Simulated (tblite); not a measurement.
## LaYN2: single-point calculation

The run: single-point calculation of LaYN2 (Pmc2₁, 8 atoms in the cell). Method and program: GFN1-xTB tight binding on a periodic cluster of cells at the zone centre (tblite 0.8.0).

The structure was built on a prototype by a generator; it need not be a known phase. The run did not end well. The geometry comes from this level: r2SCAN (a point of a series of volumes). It belongs to a series of runs on one base structure; here: volume -6%.

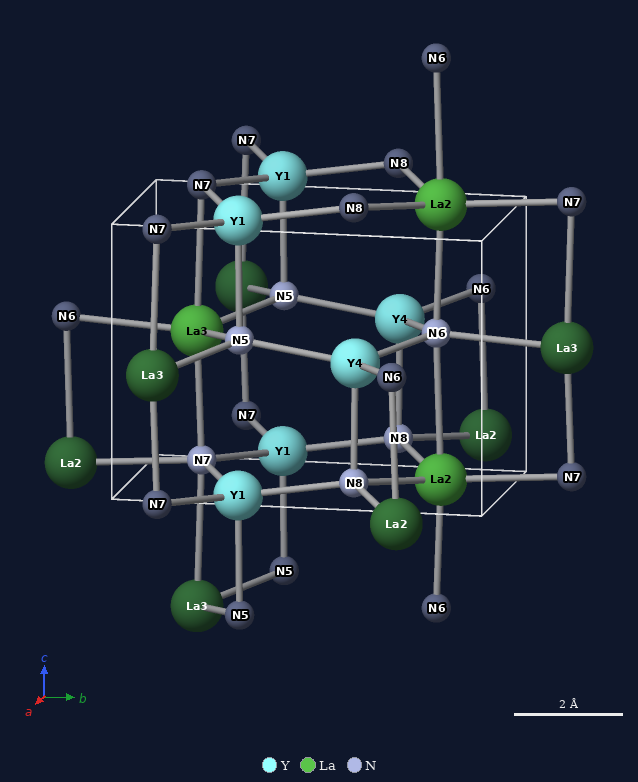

Fig. 1: The input geometry (ball-and-stick view of the cell of the calculation, seen slightly off an axis; neighbours outside the cell are drawn fainter; atoms are numbered from 1 in the order of the input). An atom can appear more than once, as a periodic image. Near neighbours in the periodic cell (some may lie outside the picture): Y has 4 N at 2.23 to 2.29 Å; La has 5 N at 2.36 to 2.79 Å; N has 2 La at 2.36 Å and 2 Y at 2.23 to 2.28 Å; N has 3 La at 2.45 to 2.79 Å and 2 Y at 2.29 Å.

### The input
```python
import json
from ase import Atoms
from ase.build import make_supercell
from ase.units import Bohr, GPa, Hartree
from tblite.interface import Calculator

atoms = Atoms(['Y', 'La', 'La', 'Y', 'N', 'N', 'N', 'N'],
              cell=[[3.97381983, 0.0, 0.0], [0.0, 7.04029037, 0.0], [0.0, 0.0, 5.23790708]],
              scaled_positions=[[0.0, 0.341795951, 0.034449454], [0.5, 0.829717672, 0.041949151], [0.5, 0.170282328, 0.541949151], [0.0, 0.658204049, 0.534449454], [0.0, 0.345639796, 0.600022893], [0.5, 0.817106552, 0.573578501], [0.5, 0.182893448, 0.073578501], [0.0, 0.654360204, 0.100022893]],
              pbc=True)
cluster = make_supercell(atoms, [[2, 0, 0], [0, 2, 0], [0, 0, 2]])
calc = Calculator('GFN1-xTB', cluster.numbers, cluster.positions / Bohr, lattice=cluster.cell[:] / Bohr, periodic=cluster.pbc)
calc.set('temperature', 0.02 / Hartree)
calc.set('max-iter', 150)
res = calc.singlepoint()
levels = res.get('orbital-energies') * Hartree
nv = round(res.get('orbital-occupations').sum() / 2)
cells = len(cluster) // len(atoms)
out = {'energy_per_cell': res.get('energy') * Hartree / cells, 'homo': levels[nv - 1], 'lumo': levels[nv],
       'stress': (-res.get('virial') * Hartree / cluster.get_volume() / GPa).tolist(), 'charges': res.get('charges')[:len(atoms)].tolist(), 'electrons': 2 * nv / cells}
json.dump(out, open('results.json', 'w'))
for key, value in out.items():
    print(key, value)
```

Machine: 1 thread of Arm Neoverse V2, 24 GiB of memory available, shared host.

Launched with:
```bash
python run.py
```

### What the program printed
```
------------------------------------------------------------
  cycle        total energy    energy error   density error
------------------------------------------------------------
      1     -84.77046336587  -8.4470232E+01   1.5472573E+00
      2     -575.4921814856  -4.9072172E+02   3.5158934E+00
      3     -103.0093353762   4.7248285E+02   8.4811614E-01
      4     -113.2390968894  -1.0229762E+01   8.5696949E-01
      5     -119.3704795197  -6.1313826E+00   5.7616778E-01
      6     -123.3773379899  -4.0068585E+00   4.5419518E-01
      7     -124.8361853700  -1.4588474E+00   3.9945373E-01
      8     -125.7676000407  -9.3141467E-01   3.7038489E-01
      9     -124.5112857834   1.2563143E+00   4.3806083E-01
     10     -123.8808963178   6.3038947E-01   4.8784151E-01
     11     -125.9302678123  -2.0493715E+00   3.5309641E-01
     12     -433.3551347694  -3.0742487E+02   3.5223677E+00
     13     -178.0662083886   2.5528893E+02   1.8884069E+00
     14     -161.9622593272   1.6103949E+01   1.8114850E+00
     15     -162.8383586244  -8.7609930E-01   1.8375104E+00
     16     -176.6935211716  -1.3855163E+01   1.9958546E+00
     17     -274.6625939935  -9.7969073E+01   2.5104218E+00
     18     -294.3207054542  -1.9658111E+01   2.7973043E+00
     19     -297.8429922141  -3.5222868E+00   2.8045544E+00
     20     -302.3609487691  -4.5179566E+00   2.8081504E+00
     21     -307.5060141315  -5.1450654E+00   2.8080007E+00
     22     -307.4384175889   6.7596543E-02   2.8067053E+00
     23     -303.2108571499   4.2275604E+00   2.8778706E+00
     24     -302.4823414949   7.2851565E-01   2.8792900E+00
     25     -300.4751062993   2.0072352E+00   2.8358242E+00
     26     -306.1269746026  -5.6518683E+00   2.8133649E+00
     27     -282.8042343813   2.3322740E+01   2.6640914E+00
     28     -330.8396625104  -4.8035428E+01   2.9287324E+00
     29     -306.1413951782   2.4698267E+01   2.8793164E+00
     30     -295.1720202573   1.0969375E+01   2.8963102E+00
     31     -321.9273259537  -2.6755306E+01   2.8927880E+00
     32     -301.9376725078   1.9989653E+01   2.7911842E+00
     33     -307.3762298936  -5.4385574E+00   2.8443190E+00
     34     -299.3701516266   8.0060783E+00   2.8049753E+00
     35     -314.8406343681  -1.5470483E+01   2.7174790E+00
     36     -270.7945844149   4.4046050E+01   2.5472373E+00
     37     -236.7951041685   3.3999480E+01   2.3515753E+00
     38     -225.7536919177   1.1041412E+01   2.1804974E+00
     39     -224.4089255912   1.3447663E+00   2.1635339E+00
     40     -221.9377978269   2.4711278E+00   2.1407566E+00
     41     -172.1477580022   4.9790040E+01   1.5472176E+00
     42     -149.0459590147   2.3101799E+01   1.0847361E+00
     43     -299.7007884100  -1.5065483E+02   2.5307159E+00
     44     -293.9628300722   5.7379583E+00   2.5267991E+00
     45     -303.0186036793  -9.0557736E+00   2.6380884E+00
     46     -286.6364612510   1.6382142E+01   2.5500903E+00
     47     -279.5453631800   7.0910981E+00   2.4454687E+00
     48     -301.1109943078  -2.1565631E+01   2.5553557E+00
     49     -301.1421404524  -3.1146145E-02   2.7832869E+00
     50     -183.5132827032   1.1762886E+02   1.3847107E+00
     51     -190.9337979463  -7.4205152E+00   1.3735643E+00
     52     -193.6149854260  -2.6811875E+00   1.4957862E+00
     53     -184.3373221897   9.2776632E+00   1.4365443E+00
     54     -125.8705311842   5.8466791E+01   3.4321310E-01
     55     -125.5531699681   3.1736122E-01   3.5598591E-01
     56     -125.0391887402   5.1398123E-01   3.8270337E-01
     57     -124.5285486848   5.1064006E-01   4.1271071E-01
     58     -124.4493197261   7.9228959E-02   4.1664168E-01
     59     -124.8522313551  -4.0291163E-01   3.9548348E-01
     60     -125.0934727408  -2.4124139E-01   3.8400918E-01
     61     -125.2659011054  -1.7242836E-01   3.7609818E-01
     62     -125.1284045875   1.3749652E-01   3.8292340E-01
     63     -125.1640817027  -3.5677115E-02   3.8099760E-01
     64     -125.3505227972  -1.8644109E-01   3.7157596E-01
     65     -125.5930207845  -2.4249799E-01   3.5895729E-01
     66     -125.8307600388  -2.3773925E-01   3.4623710E-01
     67     -125.9852997822  -1.5453974E-01   3.3812888E-01
     68     -126.2544139123  -2.6911413E-01   3.2387556E-01
     69     -126.8016718669  -5.4725795E-01   2.9329737E-01
     70     -128.2783178658  -1.4766460E+00   1.8841629E-01
     71     -128.4237864371  -1.4546857E-01   1.7208044E-01
     72     -128.8755172188  -4.5173078E-01   1.1990325E-01
     73     -128.8930478674  -1.7530649E-02   1.1856126E-01
     74     -128.8758668489   1.7181018E-02   1.2728477E-01
     75     -128.8638232974   1.2043552E-02   1.2324663E-01
     76     -128.8580893886   5.7339088E-03   1.3271430E-01
     77     -128.8256371785   3.2452210E-02   1.4465274E-01
     78     -128.8309624526  -5.3252741E-03   1.4494665E-01
     79     -128.8786622624  -4.7699810E-02   1.3082494E-01
     80     -128.8922866118  -1.3624349E-02   1.2179728E-01
     81     -128.7974663700   9.4820242E-02   1.5151196E-01
     82     -128.8636258281  -6.6159458E-02   1.3984648E-01
     83     -128.9346591898  -7.1033362E-02   1.1906911E-01
     84     -128.9331578576   1.5013323E-03   1.1782391E-01
     85     -128.8520159570   8.1141901E-02   1.3871555E-01
     86     -128.8809920156  -2.8976059E-02   1.3672155E-01
     87     -129.0443545379  -1.6336252E-01   9.6039827E-02
     88     -129.0944055672  -5.0051029E-02   8.0699484E-02
     89     -129.1004749212  -6.0693540E-03   8.2037383E-02
     90     -129.1136035619  -1.3128641E-02   7.9133036E-02
     91     -129.1678104432  -5.4206881E-02   6.3246525E-02
     92     -129.1815514213  -1.3740978E-02   5.7307981E-02
     93     -129.2058711823  -2.4319761E-02   4.8801254E-02
     94     -129.2087469315  -2.8757492E-03   4.9649789E-02
     95     -129.2179161480  -9.1692165E-03   4.4809281E-02
     96     -129.2162088612   1.7072868E-03   4.4742373E-02
     97     -129.2198958323  -3.6869712E-03   4.3461768E-02
     98     -129.2229656730  -3.0698406E-03   4.2362977E-02
     99     -129.2199109856   3.0546874E-03   4.3410234E-02
    100     -129.2186654603   1.2455253E-03   4.3822000E-02
    101     -129.2193797618  -7.1430151E-04   4.3578851E-02
    102     -129.2190603665   3.1939530E-04   4.3694555E-02
    103     -129.2206268504  -1.5664839E-03   4.2944374E-02
    104     -129.2258768331  -5.2499827E-03   4.0790144E-02
    105     -129.2189270367   6.9497963E-03   4.3562208E-02
    106     -129.2252834916  -6.3564549E-03   4.0943966E-02
    107     -129.2364476832  -1.1164192E-02   3.5666224E-02
    108     -129.2414423702  -4.9946870E-03   3.3178019E-02
    109     -129.2476991940  -6.2568238E-03   2.9923666E-02
    110     -129.2524204406  -4.7212465E-03   2.7201358E-02
    111     -129.2521444893   2.7595127E-04   2.7376171E-02
    112     -129.2574845009  -5.3400116E-03   2.4189466E-02
    113     -129.2603285785  -2.8440776E-03   2.2126886E-02
    114     -129.2623411159  -2.0125374E-03   2.0327042E-02
    115     -129.2643932857  -2.0521697E-03   1.8382374E-02
    116     -129.2677546172  -3.3613315E-03   1.5165857E-02
    117     -129.2694416064  -1.6869892E-03   1.3242337E-02
    118     -129.2687976885   6.4391792E-04   1.4383217E-02
    119     -129.2702793921  -1.4817036E-03   1.3120967E-02
    120     -129.2708487513  -5.6935920E-04   1.2234506E-02
    121     -129.2704625427   3.8620864E-04   1.2634562E-02
    122     -129.2703633853   9.9157343E-05   1.2998047E-02
    123     -129.2708416877  -4.7830239E-04   1.2484118E-02
    124     -129.2709387033  -9.7015535E-05   1.2276696E-02
    125     -129.2715319522  -5.9324899E-04   1.1409974E-02
    126     -129.2723101571  -7.7820485E-04   9.8213234E-03
    127     -129.2722281372   8.2019867E-05   9.8454195E-03
    128     -129.2733182843  -1.0901471E-03   7.4759003E-03
    129     -129.2736128444  -2.9456014E-04   6.4811557E-03
    130     -129.2740576982  -4.4485373E-04   4.7120208E-03
    131     -129.2742005982  -1.4290002E-04   3.9446832E-03
    132     -129.2742358903  -3.5292157E-05   3.7510650E-03
    133     -129.2742680768  -3.2186434E-05   3.4698817E-03
    134     -129.2743066074  -3.8530636E-05   3.1787897E-03
    135     -129.2743286736  -2.2066196E-05   3.0234607E-03
    136     -129.2743427074  -1.4033814E-05   2.9081548E-03
    137     -129.2743853028  -4.2595374E-05   2.6797937E-03
    138     -129.2744385876  -5.3284812E-05   2.2965505E-03
    139     -129.2744756882  -3.7100583E-05   2.0767891E-03
    140     -129.2745185185  -4.2830309E-05   1.6384932E-03
    141     -129.2745491082  -3.0589704E-05   1.3491874E-03
    142     -129.2745643430  -1.5234828E-05   1.1352939E-03
    143     -129.2745719241  -7.5810851E-06   1.0223271E-03
    144     -129.2745752432  -3.3190950E-06   9.6777538E-04
    145     -129.2745770609  -1.8176536E-06   9.2337848E-04
    146     -129.2745799816  -2.9207388E-06   8.5260531E-04
    147     -129.2745842608  -4.2792139E-06   7.2830903E-04
    148     -129.2745896451  -5.3843339E-06   5.6502045E-04
    149     -129.2745931633  -3.5181371E-06   4.2699750E-04
    150     -129.2745957084  -2.5450745E-06   3.1449609E-04
------------------------------------------------------------

 total:                                   7.745 sec
tblite.exceptions.TBLiteRuntimeError: SCF not converged in 150 cycles
```

### Outcome

```json
{"quantity": "outcome", "value": "not converged"}
{"quantity": "space group (tolerance 0.01 Å)", "value": "Pmc2₁ (26)"}
{"quantity": "wall time", "value": "8.3 s"}
{"quantity": "peak memory", "value": "0.12 GiB"}
```

The run did not converge. Its last values are not results.
